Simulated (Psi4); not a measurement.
**M06-2X/def2-SVP (core potential, sweep point 4) run of YCl3 (yttrium trichloride)**

What is the vertical ionisation energy of YCl3 (yttrium trichloride) at M06-2X/def2-SVP (core potential, sweep point 4)? The job is set up through a Python script.

The results are computed with Psi4 1.11.

4 further runs of the same task are left out: 4 set aside as unsound or not needed.

## Step 1: The molecule

The species is YCl3 (4 atoms), meant as a singlet with charge 0. SMILES: `[Cl][Y]([Cl])[Cl]`. The shape is that of a PBE0-D4/def2-TZVP optimisation.

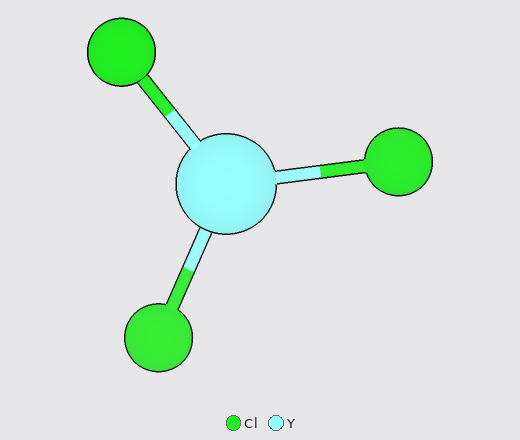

The structure, seen from a chosen angle (chlorine green, yttrium teal).

## Step 2: The energy at M06-2X/def2-SVP (core potential, sweep point 4)

The input, cl3y.py:

```python
import psi4

psi4.set_memory('1600 MB')
psi4.set_num_threads(1)
psi4.core.set_output_file('psi4.out', False)

geom = psi4.geometry("""
0 1
Cl    -1.812390    -0.992790     1.286260
Y     -0.000090    -0.000010     0.000190
Cl     2.291710    -0.738640     0.355530
Cl    -0.479250     1.731440    -1.641970
symmetry c1
""")

psi4.set_options({
    'basis': 'def2-SVP',
    'reference': 'rks',
    'puream': True,
    'scf_type': 'pk',
    'dft_radial_points': 50,
    'dft_spherical_points': 194,
})

e, wfn = psi4.energy('m06-2x', return_wfn=True)
print('E =', round(e, 9))
for k, v in sorted(psi4.core.scalar_variables().items()):
    print(f'{k:45s} {v:18.10f}')
```

Launch:

```bash
python cl3y.py
```

psi4.out:

```text
[...]
    !!!  WARNING: ECP capability is in beta. Please check occupations closely.  !!!
[...]
  Running in c1 symmetry.
[...]
  Nuclear repulsion =  230.799168460024902
[...]
  Multiplicity = 1
[...]
  Nalpha       = 31
  Nbeta        = 31
[...]
    Number of basis functions: 85
[...]
   @RKS iter   1: -1418.55568769045612   -3.81116e-01   4.55000e-03 ADIIS/DIIS
[...]
   @RKS iter   7: -1418.64925668342903   -1.32109e-07   4.48056e-07 DIIS
[...]
    Orbital Energies [Eh]
    ---------------------
    Doubly Occupied:
       1A   -102.622833     2A   -102.622826     3A   -102.622551
       4A     -9.787788     5A     -9.787750     6A     -9.787524
       7A     -7.510575     8A     -7.510556     9A     -7.510306
      10A     -7.509805    11A     -7.509743    12A     -7.509531
      13A     -7.509387    14A     -7.509355    15A     -7.509141
      16A     -2.050197    17A     -1.229545    18A     -1.228894
      19A     -1.228888    20A     -0.892500    21A     -0.879706
      22A     -0.879621    23A     -0.434525    24A     -0.418754
      25A     -0.418686    26A     -0.398283    27A     -0.398187
      28A     -0.391138    29A     -0.391004    30A     -0.390645
      31A     -0.380917
[...]
  @RKS Final Energy: -1418.64925668342903
   => Energetics <=
    Nuclear Repulsion Energy =            230.7991684600249016
    One-Electron Energy =               -2430.7451673680261592
    Two-Electron Energy =                 823.9360495352642602
    DFT Exchange-Correlation Energy =     -42.6393073106918763
    Empirical Dispersion Energy =           0.0000000000000000
    VV10 Nonlocal Energy =                  0.0000000000000000
    Total Energy =                      -1418.6492566834290301
[...]
 Multipole Moments:
 ------------------------------------------------------------------------------------
     Multipole            Electronic (a.u.)      Nuclear  (a.u.)        Total (a.u.)
 ------------------------------------------------------------------------------------
 L = 1.  Multiply by 2.5417464519 to convert [e a0] to [Debye]
 Dipole X            :         -0.0059091            0.0037353           -0.0021738
 Dipole Y            :         -0.0020522            0.0004394           -0.0016127
 Dipole Z            :          0.0108168           -0.0082395            0.0025772
 Magnitude           :                                                    0.0037374
[...]
```

The script printed:

```text
E = -1418.649256683
CURRENT ENERGY                                  -1418.6492566834
CURRENT REFERENCE ENERGY                        -1418.6492566834
DD SOLVATION ENERGY                                 0.0000000000
DFT FUNCTIONAL TOTAL ENERGY                     -1418.6492566834
DFT TOTAL ENERGY                                -1418.6492566834
DFT VV10 ENERGY                                     0.0000000000
DFT XC ENERGY                                     -42.6393073107
GRID ELECTRONS ALPHA                               30.9999934897
GRID ELECTRONS BETA                                30.9999934897
GRID ELECTRONS TOTAL                               61.9999869794
NUCLEAR REPULSION ENERGY                          230.7991684600
ONE-ELECTRON ENERGY                             -2430.7451673680
PCM POLARIZATION ENERGY                             0.0000000000
PE ENERGY                                           0.0000000000
SCF ITERATION ENERGY                            -1418.6492566834
SCF ITERATIONS                                      7.0000000000
SCF TOTAL ENERGY                                -1418.6492566834
TWO-ELECTRON ENERGY                               823.9360495353
XC GRID RADIAL POINTS                              50.0000000000
XC GRID SPHERICAL POINTS                          194.0000000000
XC GRID TOTAL POINTS                            37862.0000000000
```

Wall time 5.7 s (1 thread of Intel Xeon at 2.70GHz, shared host); peak memory 0.46 GiB.

## Step 3: The doublet cation at the same level

The input, job.py:

```python
import psi4

psi4.set_memory('1600 MB')
psi4.set_num_threads(1)
psi4.set_output_file('psi4.out', False)

geom = psi4.geometry("""
1 2
Cl    -1.812390    -0.992790     1.286260
Y     -0.000090    -0.000010     0.000190
Cl     2.291710    -0.738640     0.355530
Cl    -0.479250     1.731440    -1.641970
symmetry c1
""")

psi4.set_options({
    'reference': 'uks',
    'puream': True,
    'scf_type': 'pk',
    'dft_radial_points': 50,
    'dft_spherical_points': 194,
    'maxiter': 100,
})

e_tot, wfn = psi4.energy("m06-2x/def2-SVP", return_wfn=True)
print(f'm06-2x/def2-SVP energy: {e_tot:.10f} Eh')
```

Launch:

```bash
python job.py
```

psi4.out:

```text
[...]
    !!!  WARNING: ECP capability is in beta. Please check occupations closely.  !!!
[...]
  Running in c1 symmetry.
[...]
  Nuclear repulsion =  230.799168460024902
[...]
  Multiplicity = 2
[...]
  Nalpha       = 31
  Nbeta        = 30
[...]
    Number of basis functions: 85
[...]
   @UKS iter   1: -1418.17765007669550   -3.07827e-03   2.91835e-03 DIIS/ADIIS
[...]
   @UKS iter  12: -1418.22695306193327   -1.23090e-07   2.72728e-07 DIIS
[...]
   @S^2 Observed:                7.673508613E-01
[...]
    Orbital Energies [Eh]
    ---------------------
    Alpha Occupied:
       1A   -102.857779     2A   -102.857176     3A   -102.856664
       4A    -10.020758     5A    -10.020137     6A    -10.019676
       7A     -7.749259     8A     -7.748543     9A     -7.748036
      10A     -7.742150    11A     -7.741564    12A     -7.741094
      13A     -7.740977    14A     -7.740349    15A     -7.739920
      16A     -2.252099    17A     -1.432465    18A     -1.432393
      19A     -1.429166    20A     -1.120335    21A     -1.107492
      22A     -1.106825    23A     -0.647337    24A     -0.638174
      25A     -0.637985    26A     -0.614780    27A     -0.614447
      28A     -0.613924    29A     -0.610666    30A     -0.610095
      31A     -0.603006
[...]
  @UKS Final Energy: -1418.22695306193327
   => Energetics <=
    Nuclear Repulsion Energy =            230.7991684600249016
    One-Electron Energy =               -2417.0294513108992760
    Two-Electron Energy =                 810.4650896818769752
    DFT Exchange-Correlation Energy =     -42.4617598929354756
    Empirical Dispersion Energy =           0.0000000000000000
    VV10 Nonlocal Energy =                  0.0000000000000000
    Total Energy =                      -1418.2269530619330453
[...]
 Multipole Moments:
 ------------------------------------------------------------------------------------
     Multipole            Electronic (a.u.)      Nuclear  (a.u.)        Total (a.u.)
 ------------------------------------------------------------------------------------
 L = 1.  Multiply by 2.5417464519 to convert [e a0] to [Debye]
 Dipole X            :          0.0091277            0.0037353            0.0128629
 Dipole Y            :         -0.0022151            0.0004394           -0.0017756
 Dipole Z            :          0.0083769           -0.0082395            0.0001373
 Magnitude           :                                                    0.0129856
[...]
```

On the terminal:

```text
m06-2x/def2-SVP energy: -1418.2269530619 Eh
```

It took 7.2 s on 1 thread of Intel Xeon at 2.70GHz, shared host; peak memory 0.47 GiB.

## Step 4: Outcome

Level: M06-2X/def2-SVP (core potential, sweep point 4).

| quantity | value |
| --- | --- |
| singlet YCl3: total energy | -1418.64926 Eh |
| singlet YCl3: dipole moment | 0.01 D |
| singlet YCl3: HOMO energy | -10.37 eV |
| singlet YCl3: LUMO energy | -2.33 eV |
| singlet YCl3: HOMO–LUMO gap | 8.03 eV |
| doublet cation: total energy | -1418.22695 Eh |
| doublet cation: HOMO energy (highest over α and β) | -15.06 eV |
| doublet cation: LUMO energy (lowest over α and β) | -12.66 eV |
| doublet cation: ⟨S²⟩ | 0.767 |
| vertical ionisation energy (to the doublet cation) | 11.491 eV |

Removing an electron at fixed nuclei costs 11.49 eV (265 kcal/mol). −ε(HOMO) before ionisation, 10.37 eV, is 1.13 eV below this ionisation energy.
